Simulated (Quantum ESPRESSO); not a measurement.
Run report: CH4BBrO, fields calculation

The run: fields calculation of CH4BBrO (8 atoms in the cell). Method and program: Kohn-Sham DFT of a periodic cell, PBE, PseudoDojo 0.4.1 SR PBE standard, no spin polarisation (Quantum ESPRESSO 7.5).

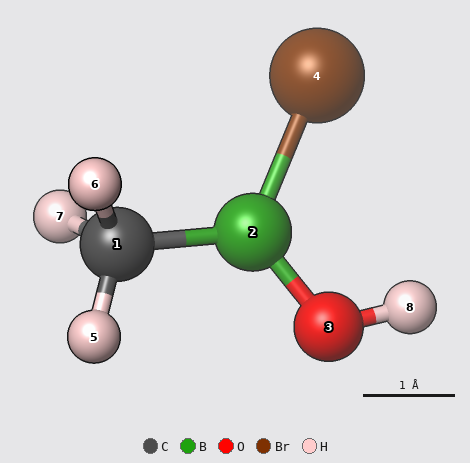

Fig. 1: The input geometry (ball-and-stick view of the molecule without its box, seen at a tilt; atoms are numbered from 1 in the order of the input).

Summary

| quantity | value |
| --- | --- |
| outcome | converged |
| electrons treated | 24 |
| free energy | −1188.5044 eV |
| Fermi energy of the self-consistent step | −2.011 eV |
| gap on the k-point mesh | 5.88 eV |
| dipole moment | 0.69 Debye |
| largest force (length of the vector) | 0.375 eV/Å |
| hardware | 1 thread of Intel Xeon @ 2.50GHz (Skylake/Cascade Lake), 189 GiB of memory available, shared host |
| wall time | 3.3 min |
| peak memory | 0.89 GiB |

Notes

Notes on the run: negative rho.

Input file
```
&CONTROL
  calculation = 'scf'
  prefix = 'pwscf'
  outdir = './tmp'
  pseudo_dir = './pseudo'
  tprnfor = .true.
  disk_io = 'low'
/
&SYSTEM
  ibrav = 0
  celldm(1) = 8
  nat = 8
  ntyp = 5
  ecutwfc = 84
  nbnd = 19
  occupations = 'smearing'
  smearing = 'fd'
  degauss = 0.00367493
/
&ELECTRONS
  conv_thr = 1.6d-09
  electron_maxstep = 120
  mixing_beta = 0.5
/
ATOMIC_SPECIES
C     12.0110 C.upf
B     10.8100 B.upf
O     15.9990 O.upf
Br    79.9040 Br.upf
H      1.0080 H.upf
CELL_PARAMETERS alat
  2.5983734213604   0.0000000000000   0.0000000000000
  0.0000000000000   3.0708049525169   0.0000000000000
  0.0000000000000   0.0000000000000   2.8345891869387
ATOMIC_POSITIONS crystal
C      0.5078954500    0.6043153800    0.5296833300
B      0.5275409100    0.4860153800    0.5255500000
O      0.5851500000    0.4349461500    0.6074250000
Br     0.4675772700    0.4070384600    0.3982416700
H      0.5456954500    0.6380538500    0.6053916700
H      0.5498500000    0.6411692300    0.4573333300
H      0.4109954500    0.6226923100    0.5251916700
H      0.5913681800    0.3620615400    0.5948000000
K_POINTS gamma
```

File pp_density.in
```
&INPUTPP
  prefix = 'pwscf'
  outdir = './tmp'
  filplot = 'density.dat'
  plot_num = 0
/
&PLOT
  nfile = 1
  filepp(1) = 'density.dat'
  iflag = 3
  output_format = 6
  fileout = 'density.cube'
/
```

File pp_potential.in
```
&INPUTPP
  prefix = 'pwscf'
  outdir = './tmp'
  filplot = 'potential.dat'
  plot_num = 11
/
&PLOT
  nfile = 1
  filepp(1) = 'potential.dat'
  iflag = 3
  output_format = 6
  fileout = 'potential.cube'
/
```

File pp_elf.in
```
&INPUTPP
  prefix = 'pwscf'
  outdir = './tmp'
  filplot = 'elf.dat'
  plot_num = 8
/
&PLOT
  nfile = 1
  filepp(1) = 'elf.dat'
  iflag = 3
  output_format = 6
  fileout = 'elf.cube'
/
```

File pp_potential_ks.in
```
&INPUTPP
  prefix = 'pwscf'
  outdir = './tmp'
  filplot = 'potential_ks.dat'
  plot_num = 1
/
&PLOT
  nfile = 1
  filepp(1) = 'potential_ks.dat'
  iflag = 3
  output_format = 6
  fileout = 'potential_ks.cube'
/
```

Command:
```bash
OMP_NUM_THREADS=1 pw.x -in pw.in > pw.out
OMP_NUM_THREADS=1 pp.x -in pp_density.in > pp_density.out
OMP_NUM_THREADS=1 pp.x -in pp_potential.in > pp_potential.out
OMP_NUM_THREADS=1 pp.x -in pp_elf.in > pp_elf.out
OMP_NUM_THREADS=1 pp.x -in pp_potential_ks.in > pp_potential_ks.out
```

The program's output
```
This program is part of the open-source Quantum ESPRESSO suite
     for quantum simulation of materials; please cite
         "P. Giannozzi et al., J. Phys.:Condens. Matter 21 395502 (2009);
         "P. Giannozzi et al., J. Phys.:Condens. Matter 29 465901 (2017);
         "P. Giannozzi et al., J. Chem. Phys. 152 154105 (2020);
          URL
     in publications or presentations arising from this work. More details at

     gamma-point specific algorithms are used

     G-vector sticks info
     --------------------
     sticks:   dense  smooth     PW     G-vecs:    dense   smooth      PW
     Sum       13647   13647   3407              1204595  1204595  150533

     Using Slab Decomposition

     bravais-lattice index     =            0
     lattice parameter (alat)  =       8.0000  a.u.
     unit-cell volume          =   11580.1420 (a.u.)^3
     number of atoms/cell      =            8
     number of atomic types    =            5
     number of electrons       =        24.00
     number of Kohn-Sham states=           19
     kinetic-energy cutoff     =      84.0000  Ry
     charge density cutoff     =     336.0000  Ry
     scf convergence threshold =      1.6E-09
     mixing beta               =       0.5000
     number of iterations used =            8  plain     mixing
     Exchange-correlation= PBE
                           (   1   4   3   4   0   0   0)

     celldm(1)=   8.000000  celldm(2)=   0.000000  celldm(3)=   0.000000
     celldm(4)=   0.000000  celldm(5)=   0.000000  celldm(6)=   0.000000

     crystal axes: (cart. coord. in units of alat)
               a(1) = (   2.598373   0.000000   0.000000 )
               a(2) = (   0.000000   3.070805   0.000000 )
               a(3) = (   0.000000   0.000000   2.834589 )

     reciprocal axes: (cart. coord. in units 2 pi/alat)
               b(1) = (  0.384856  0.000000  0.000000 )
               b(2) = (  0.000000  0.325648  0.000000 )
               b(3) = (  0.000000  0.000000  0.352785 )

     PseudoPot. # 1 for C  read from file:
     C.upf
     Pseudo is Norm-conserving + core correction, Zval =  4.0
     Generated using ONCVPSP code by D. R. Hamann
     Using radial grid of 1248 points,  4 beta functions with:
                l(1) =   0
                l(2) =   0
                l(3) =   1
                l(4) =   1

     PseudoPot. # 2 for B  read from file:
     B.upf
     Pseudo is Norm-conserving + core correction, Zval =  3.0
     Generated using ONCVPSP code by D. R. Hamann
     Using radial grid of 1534 points,  4 beta functions with:
                l(1) =   0
                l(2) =   0
                l(3) =   1
                l(4) =   1

     PseudoPot. # 3 for O  read from file:
     O.upf
     Pseudo is Norm-conserving + core correction, Zval =  6.0
     Generated using ONCVPSP code by D. R. Hamann
     Using radial grid of  936 points,  5 beta functions with:
                l(1) =   0
                l(2) =   0
                l(3) =   1
                l(4) =   1
                l(5) =   2

     PseudoPot. # 4 for Br read from file:
     Br.upf
     Pseudo is Norm-conserving + core correction, Zval =  7.0
     Generated using ONCVPSP code by D. R. Hamann
     Using radial grid of 1098 points,  6 beta functions with:
                l(1) =   0
                l(2) =   0
                l(3) =   1
                l(4) =   1
                l(5) =   2
                l(6) =   2

     PseudoPot. # 5 for H  read from file:
     H.upf
     Pseudo is Norm-conserving, Zval =  1.0
     Generated using ONCVPSP code by D. R. Hamann
     Using radial grid of 1166 points,  3 beta functions with:
                l(1) =   0
                l(2) =   0
                l(3) =   1

     atomic species   valence    mass     pseudopotential
     C                 4.00    12.01100     C ( 1.00)
     B                 3.00    10.81000     B ( 1.00)
     O                 6.00    15.99900     O ( 1.00)
     Br                7.00    79.90400     Br( 1.00)
     H                 1.00     1.00800     H ( 1.00)

     No symmetry found

   Cartesian axes

     site n.     atom                  positions (alat units)
         1        C      tau(   1) = (   1.3197020   1.8557347   1.5014346  )
         2        B      tau(   2) = (   1.3707483   1.4924584   1.4897183  )
         3        O      tau(   3) = (   1.5204382   1.3356348   1.7218003  )
         4        Br     tau(   4) = (   1.2149404   1.2499357   1.1288515  )
         5        H      tau(   5) = (   1.4179206   1.9593389   1.7160367  )
         6        H      tau(   6) = (   1.4287156   1.9689056   1.2963521  )
         7        H      tau(   7) = (   1.0679197   1.9121666   1.4887026  )
         8        H      tau(   8) = (   1.5365954   1.1118204   1.6860136  )

     number of k points=     1  Fermi-Dirac smearing, width (Ry)=  0.0037
                       cart. coord. in units 2pi/alat
        k(    1) = (   0.0000000   0.0000000   0.0000000), wk =   2.0000000

     Dense  grid:   602298 G-vectors     FFT dimensions: ( 125, 144, 135)

     Initial potential from superposition of free atoms

     starting charge      23.9996, renormalised to      24.0000

     negative rho (up, down):  1.068E-04 0.000E+00
     Starting wfcs are   20 randomized atomic wfcs

     Self-consistent Calculation

     iteration #  1     ecut=    84.00 Ry     beta= 0.50
     Davidson diagonalization with overlap
     ethr =  1.00E-02,  avg # of iterations =  6.0

     negative rho (up, down):  2.222E-05 0.000E+00

     total energy              =     -87.10351922 Ry
     estimated scf accuracy    <       1.05657545 Ry

     iteration #  2     ecut=    84.00 Ry     beta= 0.50
     Davidson diagonalization with overlap
     ethr =  4.40E-03,  avg # of iterations =  2.0

     negative rho (up, down):  1.058E-05 0.000E+00

     total energy              =     -87.33448602 Ry
     estimated scf accuracy    <       0.13643948 Ry

     iteration #  3     ecut=    84.00 Ry     beta= 0.50
     Davidson diagonalization with overlap
     ethr =  5.68E-04,  avg # of iterations = 10.0

     negative rho (up, down):  3.337E-06 0.000E+00

     total energy              =     -87.35159803 Ry
     estimated scf accuracy    <       0.01985388 Ry

     iteration #  4     ecut=    84.00 Ry     beta= 0.50
     Davidson diagonalization with overlap
     ethr =  8.27E-05,  avg # of iterations = 13.0

     negative rho (up, down):  1.553E-07 0.000E+00

     total energy              =     -87.35329715 Ry
     estimated scf accuracy    <       0.00240910 Ry

     iteration #  5     ecut=    84.00 Ry     beta= 0.50
     Davidson diagonalization with overlap
     ethr =  1.00E-05,  avg # of iterations =  5.0

     negative rho (up, down):  5.027E-08 0.000E+00

     total energy              =     -87.35343219 Ry
     estimated scf accuracy    <       0.00013626 Ry

     iteration #  6     ecut=    84.00 Ry     beta= 0.50
     Davidson diagonalization with overlap
     ethr =  5.68E-07,  avg # of iterations =  7.0

     negative rho (up, down):  1.417E-08 0.000E+00

     total energy              =     -87.35346076 Ry
     estimated scf accuracy    <       0.00001871 Ry

     iteration #  7     ecut=    84.00 Ry     beta= 0.50
     Davidson diagonalization with overlap
     ethr =  7.80E-08,  avg # of iterations =  2.0

     total energy              =     -87.35346226 Ry
     estimated scf accuracy    <       0.00000284 Ry

     iteration #  8     ecut=    84.00 Ry     beta= 0.50
     Davidson diagonalization with overlap
     ethr =  1.18E-08,  avg # of iterations =  2.0

     total energy              =     -87.35346292 Ry
     estimated scf accuracy    <       0.00000068 Ry

     iteration #  9     ecut=    84.00 Ry     beta= 0.50
     Davidson diagonalization with overlap
     ethr =  2.84E-09,  avg # of iterations =  2.0

     total energy              =     -87.35346302 Ry
     estimated scf accuracy    <       0.00000002 Ry

     iteration # 10     ecut=    84.00 Ry     beta= 0.50
     Davidson diagonalization with overlap
     ethr =  9.50E-11,  avg # of iterations =  4.0

     total energy              =     -87.35346303 Ry
     estimated scf accuracy    <          5.3E-09 Ry

     iteration # 11     ecut=    84.00 Ry     beta= 0.50
     Davidson diagonalization with overlap
     ethr =  2.19E-11,  avg # of iterations =  2.0

     End of self-consistent calculation

          k = 0.0000 0.0000 0.0000 ( 75267 PWs)   bands (ev):

   -25.9667 -19.6298 -17.1815 -13.9754 -10.9292  -9.9390  -9.7364  -9.1748
    -8.7346  -7.6464  -6.8971  -6.6168  -0.7410  -0.5727   0.2078   0.5447
     0.6898   0.8379   0.9827

     the Fermi energy is    -2.0110 ev

!    total energy              =     -87.35346303 Ry
     estimated scf accuracy    <          1.9E-10 Ry
     smearing contrib. (-TS)   =      -0.00000000 Ry
     internal energy E=F+TS    =     -87.35346303 Ry

     The total energy is F=E-TS. E is the sum of the following terms:
     one-electron contribution =    -209.43585639 Ry
     hartree contribution      =     107.86701772 Ry
     xc contribution           =     -28.24982145 Ry
     ewald contribution        =      42.46519709 Ry

     convergence has been achieved in  11 iterations

     Forces acting on atoms (cartesian axes, Ry/au):

     atom    1 type  1   force =     0.00036710   -0.00110119    0.00025757
     atom    2 type  2   force =    -0.00367397    0.00444607   -0.00553596
     atom    3 type  3   force =     0.00649047    0.00242060    0.01281558
     atom    4 type  4   force =    -0.00255238   -0.00454310   -0.00604399
     atom    5 type  5   force =     0.00217064    0.00306302    0.00503810
     atom    6 type  5   force =     0.00212888    0.00339033   -0.00450894
     atom    7 type  5   force =    -0.00560598    0.00220163   -0.00034131
     atom    8 type  5   force =     0.00067525   -0.00987736   -0.00168105

     Total force =     0.023544     Total SCF correction =     0.000018

=------------------------------------------------------------------------------=
   JOB DONE.
=------------------------------------------------------------------------------=
```

File pp_density.out
```
This program is part of the open-source Quantum ESPRESSO suite
     for quantum simulation of materials; please cite
         "P. Giannozzi et al., J. Phys.:Condens. Matter 21 395502 (2009);
         "P. Giannozzi et al., J. Phys.:Condens. Matter 29 465901 (2017);
         "P. Giannozzi et al., J. Chem. Phys. 152 154105 (2020);
          URL
     in publications or presentations arising from this work. More details at

     ./tmp/pwscf.save/

     IMPORTANT: XC functional enforced from input :
     Exchange-correlation= PBE
                           (   1   4   3   4   0   0   0)
     Any further DFT definition will be discarded
     Please, verify this is what you really want

     G-vector sticks info
     --------------------
     sticks:   dense  smooth     PW     G-vecs:    dense   smooth      PW
     Sum       13647   13647   3407              1204595  1204595  150533

     Using Slab Decomposition

     Calling punch_plot, plot_num =   0
     Writing data to file  density.dat
     Reading data from file  density.dat

     Writing data to be plotted to file density.cube
     Plot Type: 3D                     Output format: Gaussian cube

=------------------------------------------------------------------------------=
   JOB DONE.
=------------------------------------------------------------------------------=
```

File pp_elf.out
```
This program is part of the open-source Quantum ESPRESSO suite
     for quantum simulation of materials; please cite
         "P. Giannozzi et al., J. Phys.:Condens. Matter 21 395502 (2009);
         "P. Giannozzi et al., J. Phys.:Condens. Matter 29 465901 (2017);
         "P. Giannozzi et al., J. Chem. Phys. 152 154105 (2020);
          URL
     in publications or presentations arising from this work. More details at

     ./tmp/pwscf.save/

     IMPORTANT: XC functional enforced from input :
     Exchange-correlation= PBE
                           (   1   4   3   4   0   0   0)
     Any further DFT definition will be discarded
     Please, verify this is what you really want

     G-vector sticks info
     --------------------
     sticks:   dense  smooth     PW     G-vecs:    dense   smooth      PW
     Sum       13647   13647   3407              1204595  1204595  150533

     Using Slab Decomposition

     Calling punch_plot, plot_num =   8
     Message from routine do_elf_kin:
     elf/kin + US not fully implemented
     Writing data to file  elf.dat
     Reading data from file  elf.dat

     Writing data to be plotted to file elf.cube
     Plot Type: 3D                     Output format: Gaussian cube

=------------------------------------------------------------------------------=
   JOB DONE.
=------------------------------------------------------------------------------=
```

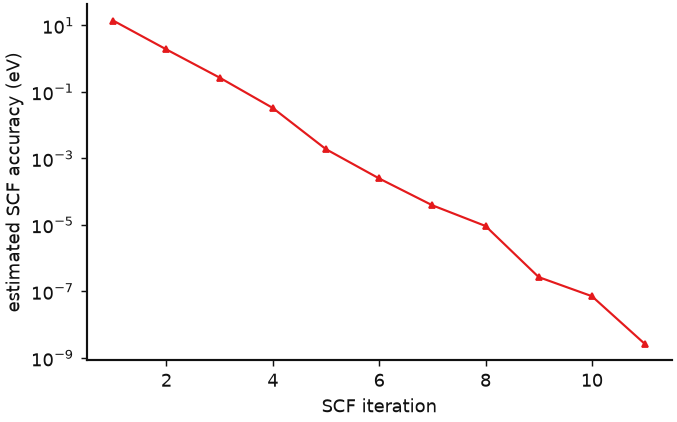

Fig. 2: Convergence of the self-consistent field: estimated SCF accuracy against the iteration. The field takes 11 iterations in all.

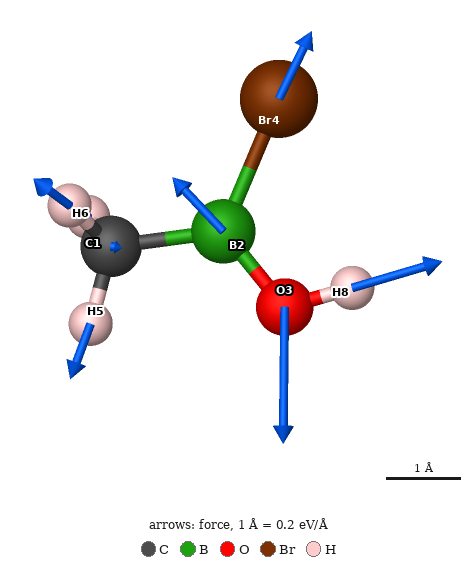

Fig. 3: Forces on the atoms as blue arrows (ball-and-stick view of the molecule without its box, seen at a tilt; atoms are numbered from 1 in the order of the input). The largest act on O3 (0.37 eV/Å); H8 (0.26 eV/Å); B2 (0.21 eV/Å); Br4 (0.21 eV/Å), among others. The geometry is not a stationary point of this energy.
